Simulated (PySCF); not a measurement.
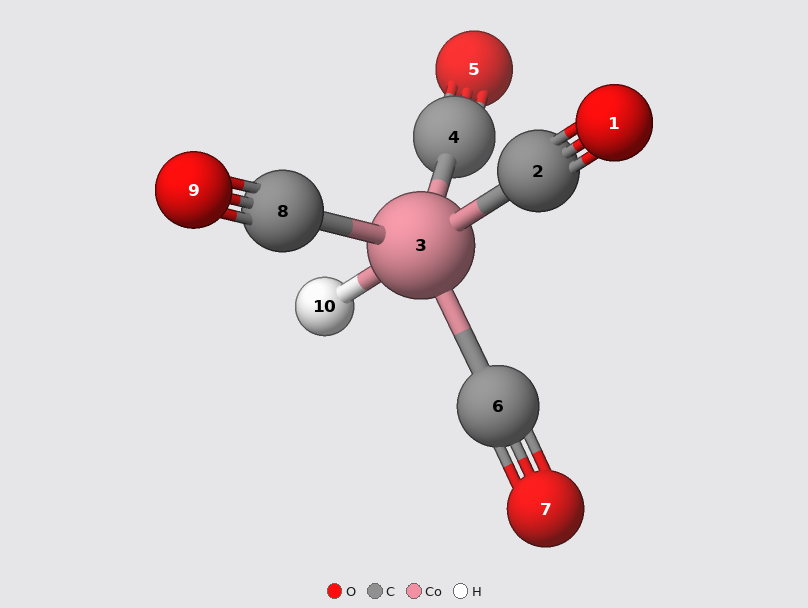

The species is neutral and a spin singlet. Computed geometry: GFN2-xTB optimisation. No frequency run is at hand to confirm it as a minimum.

**How are the neighbours of atom 3 arranged?**

Co3 has 5 neighbours (C2 at 1.76, C4 at 1.80, C6 at 1.80, C8 at 1.80, H10 at 1.44 Å); the arrangement is trigonal bipyramidal.

**What is the geometry at C2?**

C2 has 2 neighbours (O1 at 1.14, Co3 at 1.76 Å); the arrangement is linear.

**Describe the coordination of atom 4.**

C4 has 2 neighbours (Co3 at 1.80, O5 at 1.14 Å); the arrangement is linear.

Timing: the TDDFT CAM-B3LYP/def2-SVPD run behind this (10 atoms in its input) took 1.7 min of wall time on one thread (processor not recorded).
